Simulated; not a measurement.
```sh
dft run in.yaml --threads 2 --pin off --events-out ev --progress --plain --max-ram 4352MiB
```

```yaml
crystal:
  periodic: [false, false, false]
  atoms:
    - {symbol: O, position_ang: [-0.874495, 0.130955, -0.621832]}
    - {symbol: Ge, position_ang: [0.698356, 0.358443, 0.715005]}
    - {symbol: Cl, position_ang: [0.714258, -2.162045, 1.316269]}
    - {symbol: H, position_ang: [-1.779092, 0.395964, -0.411861]}
    - {symbol: H, position_ang: [-0.799738, -0.059909, -1.565589]}
    - {symbol: H, position_ang: [1.467823, -2.676702, 0.404824]}
    - {symbol: H, position_ang: [1.631716, -0.050546, -0.500692]}
basis:
  gaussian: {orbitals: def2-TZVPP}
total_charge: 1
hamiltonian: {xc: {name: B3LYP}, dispersion: d4}
```

What structure does this define?

The species is ClGeH₄O⁺. This geometry has C1 symmetry. Coordination: 1 O trigonal planar; 1 Ge trigonal pyramidal; 1 Cl bent.

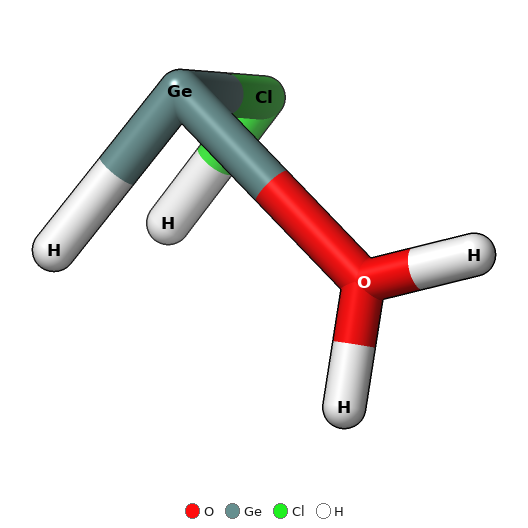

Run time: the B3LYP-D4/def2-TZVPP run behind this (7 atoms in its input) took 3.1 s of wall time on 2 threads of Arm Neoverse V1. The host was shared with other jobs. The program was a development build.
